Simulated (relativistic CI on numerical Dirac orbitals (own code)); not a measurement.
Relativistic CI calculation for Ti³⁺

System: Ti³⁺.
Method: Dirac-Coulomb-Breit CI, KLI orbitals optimised for each configuration, model QED (radiative potential, 1s self-energy scaled to tabulated hydrogen-like ionisation energies), valence Slater integrals scaled by 0.9, multiplet model of photoemission in the sudden approximation in a parametric crystal field (relativistic CI on numerical Dirac orbitals, in-house).

**Key numbers**

```tsv
quantity	value
outcome	converged
hardware	1 CPU thread, shared host
```

**Remarks**

Limits: free-ion energies without screening by ligands, so binding energies differ from solids by tens of eV.

**Input**
```
atom Ti  Z=22  charge=3  electrons=19
nucleus A=48  rms_radius_fm=3.5921
hamiltonian dirac-coulomb  breit=on  qed=on  c_scale=1
orbitals kli  potential=per-configuration
slater_scale 0.9
correlation none
mixing on
configurations
  [Ar] 3d
  [Ne] 3s2 3p5 3d
end
photoemission 3p T=300 lorentz=0.56 gauss=0.6
crystal_field D4h 10Dq=19900 Ds=2850 Dt=300
```

The program writes its results to a structured record and prints no log; tables and figures of this report are taken from that record.

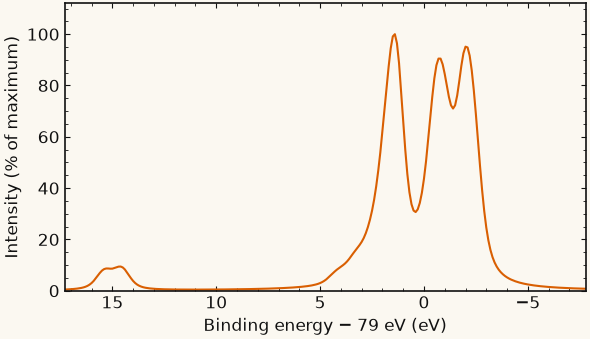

3p photoemission of Ti³⁺, [Ar] 3d, in a field of D4h symmetry with 10Dq = 19,900, Ds = 2,850, Dt = 300 cm⁻¹. Multiplet model: relativistic Dirac–Coulomb–Breit theory, one configuration a step, Slater integrals scaled by 0.9, 300 K, Voigt broadening (Lorentzian 0.56 eV, Gaussian 0.6 eV full widths), computed with a radial Dirac CI code. The main maxima lie at 77.0 eV (95), 78.3 eV (90), 80.4 eV (100) and 93.6 eV (9), heights in % of the largest; the centroid is at 79.5 eV. The ground state has S = 0.50.
